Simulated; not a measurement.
# Single-point calculation, with input and output: Mg2SiN2

The run: single-point calculation of Mg2SiN2 (5 atoms in the cell). Method and program: DFT PBE, scalar-relativistic, plane waves, PAW, no spin polarisation.

The structure was made by a generator, so it may or may not be a known phase. Figures and captions count atoms from 1; the log counts them from 0 in places.

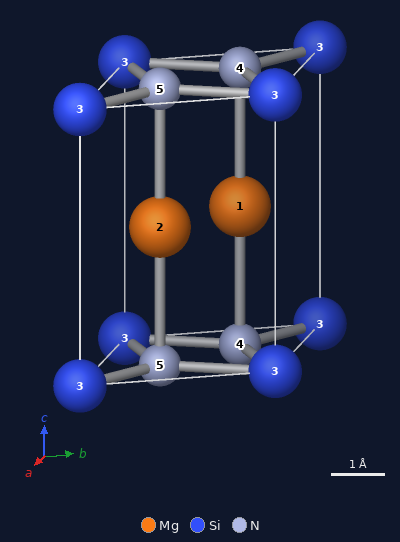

Fig. 1: The structure (ball-and-stick view of the cell of the calculation, seen slightly off an axis; atoms are numbered from 1 in the order of the input).

### Input file
```yaml
crystal:
  lattice:
    - [3.88999351, 0.0, 0.0]
    - [-1.94499675, 3.3688332, 0.0]
    - [0.0, 0.0, 5.41300474]
  atoms:
    - { symbol: Mg, position: [0.33333333, 0.66666667, 0.5] }
    - { symbol: Mg, position: [0.66666667, 0.33333333, 0.5] }
    - { symbol: Si, position: [0.0, 0.0, 0.0] }
    - { symbol: "N", position: [0.33333333, 0.66666667, 0.0] }
    - { symbol: "N", position: [0.66666667, 0.33333333, 0.0] }
basis:
  ecutwfc: 420
kpoints:
  mp_grid: { grid: [6, 6, 4] }
hamiltonian:
  xc: pbe
scf:
  occupations: { method: gaussian, width: 0.1 }
  lower_state_search: "off"
output:
  forces: true
  stress: true
  eigenvalues: true
```

Hardware: 1 thread of Arm Neoverse V2, 24 GiB of memory available, shared host.

Launch command:
```bash
dft run input.yaml --threads 1 --pin off --max-ram 2560MiB --backend cpu --events-out ev --progress --plain --runs-dir out
```

### Output
```
Engine: dft, aarch64-unknown-linux-gnu
Pseudopotentials: kind: paw
Pseudopotential: Mg, paw, valence charge 10, recommended cutoff 420 eV (normal), Mg.paw
Pseudopotential: Si, paw, valence charge 4, recommended cutoff 420 eV (normal), Si.paw
Pseudopotential: N, paw, valence charge 5, recommended cutoff 420 eV (normal), N.paw
Functional definition: PBE
  parameter kappa = 0.804
  parameter beta = 0.06672455060314922
  exchange = pbe_x(kappa = kappa, mu = beta*pi^2/3)
  correlation = pbe_c(beta = beta)
Crystal: 5 atoms, lattice volume = 70.936 Å³
Basis set: ecut = 420 eV, 1399 PW (Γ), exchange–correlation on 54×54×80 points (8 copies of the dense FFT grid, shifted against one another)
Bands: 22, of which v1, the nominal top of the filled ones, is band 17 counted from 1 (16 counted from 0)
Symmetry: 24 space group operations
Space group: P6/mmm (ITA 191), of the structure as read, at distance tolerance 4.1e-5 Å
k-points: 21 of 144
Non-local potential: Mg, projectors of the file, l = 0: 3, l = 1: 2, l = 2: 1
Non-local potential: Si, projectors of the file, l = 0: 2, l = 1: 2, l = 2: 2
Non-local potential: N, projectors of the file, l = 0: 2, l = 1: 2, l = 2: 1
PAW form: soft (Blöchl's): semilocal exchange-correlation on the pseudo side does not see the compensation charge
PAW one-centre angular grid: Mg, 110 points (default); XC on 64 Gauss nodes
PAW one-centre angular grid: Si, 110 points (default); XC on 64 Gauss nodes
PAW one-centre angular grid: N, 110 points (default); XC on 64 Gauss nodes
Initial density: superposition of atomic densities (neutral atoms: chi_scale 0, normalization atom), corrected by the library's trained network
Initial wavefunctions: pseudopotential atomic-orbital guess
Functional: x = pbe(κ = 0.804, μ = 0.2195149727645171), c = pbe(β = 0.06672455060314922)
SCF iter   1: F=—  HF=-5242.176631 eV  |F-HF|=—  |Δ(HF+E_count)|=         —  Δρ=1.37e-2  dr2=3.67e-1  ethr=1.77e-3  ⟨swp⟩=5.2  Hψ=2140  notcnv=0
preconditioner: auto → Kerker (q_TF=auto, 2.414 Å⁻¹)  [metal: Δε(μ)=0.017 eV  Ē_g=8.092 eV  σ=0.100 eV  W_gap=0.10  n_scr=22 (ndim 8)  ℏωp=18.7 eV  f_vac=0.000  D(μ)=6.20/eV (n_scr^D=84)]
SCF iter   2: F=—  HF=-5242.146821 eV  |F-HF|=—  |Δ(HF+E_count)|=   2.98e-2  Δρ=5.10e-3  dr2=6.19e-2  ethr=1.08e-3  ⟨swp⟩=1.0  Hψ=630  notcnv=0
SCF iter   3: F=—  HF=-5242.139835 eV  |F-HF|=—  |Δ(HF+E_count)|=   6.99e-3  Δρ=1.90e-3  dr2=2.33e-3  ethr=1.82e-4  ⟨swp⟩=1.0  Hψ=456  notcnv=0
SCF iter   4: F=—  HF=-5242.139103 eV  |F-HF|=—  |Δ(HF+E_count)|=   7.32e-4  Δρ=8.42e-4  dr2=8.26e-4  ethr=6.85e-6  ⟨swp⟩=2.0  Hψ=639  notcnv=0
SCF iter   5: F=—  HF=-5242.139048 eV  |F-HF|=—  |Δ(HF+E_count)|=   5.52e-5  Δρ=4.57e-4  dr2=2.60e-4  ethr=2.43e-6  ⟨swp⟩=1.4  Hψ=474  notcnv=0
SCF iter   6: F=—  HF=-5242.139027 eV  |F-HF|=—  |Δ(HF+E_count)|=   2.03e-5  Δρ=2.06e-4  dr2=5.94e-5  ethr=7.65e-7  ⟨swp⟩=1.0  Hψ=455  notcnv=0
SCF iter   7: F=—  HF=-5242.138995 eV  |F-HF|=—  |Δ(HF+E_count)|=   3.30e-5  Δρ=3.30e-5  dr2=1.81e-6  ethr=1.75e-7  ⟨swp⟩=1.0  Hψ=455  notcnv=0
SCF iter   8: F=-5242.138994 eV  HF=-5242.138994 eV  |F-HF|=5.46e-12  |Δ(HF+E_count)|=   1.94e-7  Δρ=3.57e-6  dr2=8.98e-9  ethr=2.94e-10  ⟨swp⟩=5.2  Hψ=1823  notcnv=0
SCF 1 converged in 8 iterations: F = -5242.138994 eV  dr2 = 8.98e-9
  greatest PAW one-centre occupation: 1.000 electrons in one spin orbital (limit 2), on the Mg atom at site 1 (counted from 0), in its partial waves of l = 0
SCF converged after 8 iterations
Free energy (F): -5242.138994 eV
Harris-Foulkes:  -5242.138994 eV  (|F-HF|=5.46e-12)
Internal energy: -5242.100208 eV  (E = F + TS)
E sigma→0 (E₀):  -5242.119601 eV
Entropy (-TS):   -0.038786 eV (-7.757 meV/atom)
Fermi energy:    7.614764 eV
--- Per-component energies (eV) ---
  E_band       = -676.654005
  E_kinetic    = 435.893911
  E_local      = -3705.251360  (includes V_loc(G=0)·N_el)
  E_nonlocal   = 311.692339
  E_hartree    = 1320.508047
  E_xc         = -229.395741
  E_vxc        = -269.190966  (∫ρ·V_xc dr)
  E_paw        = -1347.421410  (= ΣΔE_a)
  E_vpaw       = -90.810855  (= ΣTr[D̂ρ^β])
  E_aug_tail   = 0.000159  (compensation charges beyond the density's cutoff)
  E_ewald      = -2028.126153
  E_smearing   = -0.038786  (= −TS)
  E_closure    = 0.000000  (closes the sum)
  Σ components = -5242.138994   (vs F -5242.138994, Δ=0.00e0)
--- Forces (eV/Å), atoms counted from 1 ---
  atom   1  Mg     0.00000000    -0.00000000     0.00000000
  atom   2  Mg    -0.00000000     0.00000000     0.00000000
  atom   3  Si    -0.00000000     0.00000000     0.00000000
  atom   4  N     -0.00000000     0.00000000     0.00000000
  atom   5  N      0.00000000    -0.00000000     0.00000000
  max |Σ_I F_I| component: 1.11e-16 eV/Å
--- Stress (GPa, compression-positive) ---
       15.262831      -0.000000       0.000000
       -0.000000      15.262831       0.000000
        0.000000       0.000000     -17.027580
  P = ⅓ Tr σ = 4.4994 GPa (44.994 kbar)
--- Band table (eV; the first three rows and the last of 21) ---
  k-point 0: bands = ["-69.2185", "-69.0973", "-36.1413", "-36.1413", "-35.8565", "-35.8070", "-35.8070", "-35.7650", "-8.8631", "-3.3197", "1.6846", "1.8943", "3.2698", "3.2698", "4.9106", "4.9106", "5.3291", "7.3599", "9.9684", "12.3795", "12.3795", "13.1566"]
  k-point 1: bands = ["-69.2185", "-69.0973", "-36.1413", "-36.1413", "-35.8565", "-35.8070", "-35.8070", "-35.7650", "-8.8483", "-3.3164", "0.5640", "3.2755", "3.2755", "3.4054", "4.9248", "4.9248", "5.4058", "7.3186", "9.7453", "12.1668", "12.1668", "12.2608"]
  k-point 2: bands = ["-69.2185", "-69.0973", "-36.1413", "-36.1413", "-35.8565", "-35.8070", "-35.8070", "-35.7650", "-8.8333", "-3.3131", "0.1203", "3.2814", "3.2814", "4.3017", "4.9393", "4.9393", "5.5626", "7.2796", "9.4336", "11.0309", "11.9842", "11.9842"]
  k-point 20: bands = ["-69.1579", "-69.1579", "-36.1884", "-35.9760", "-35.9760", "-35.8106", "-35.8106", "-35.7616", "-6.4511", "-6.4511", "-1.5081", "3.8014", "3.8014", "4.6657", "5.0710", "5.0710", "7.7153", "8.1765", "8.1765", "9.5309", "11.1116", "11.8210"]
```

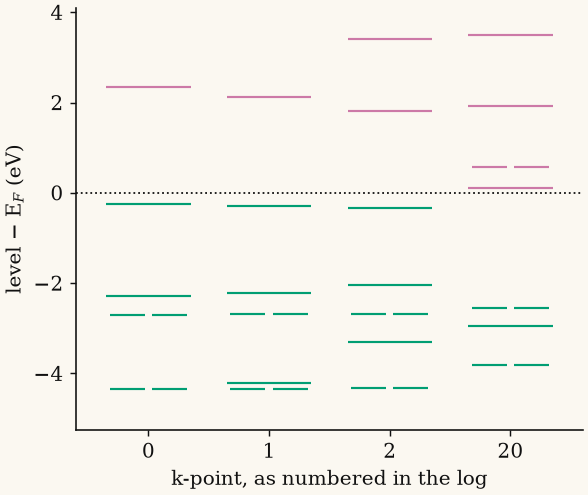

Fig. 2: Kohn–Sham levels near the Fermi level (dotted) at the few k-points that the log prints; levels within 0.02 eV of each other stand side by side. The system is metallic on the full mesh.

### Summary

- outcome: converged
- space group (tolerance 0.01 Å): P6/mmm (191)
- electrons treated: 34
- free energy: −5242.1390 eV
- Fermi energy: 7.615 eV
- gap on the k-point mesh: none (metallic)
- pressure: 4.50 GPa
- largest force (length of the vector): under 0.001 eV/Å
- wall time: 2.2 s
- peak memory: 0.32 GiB
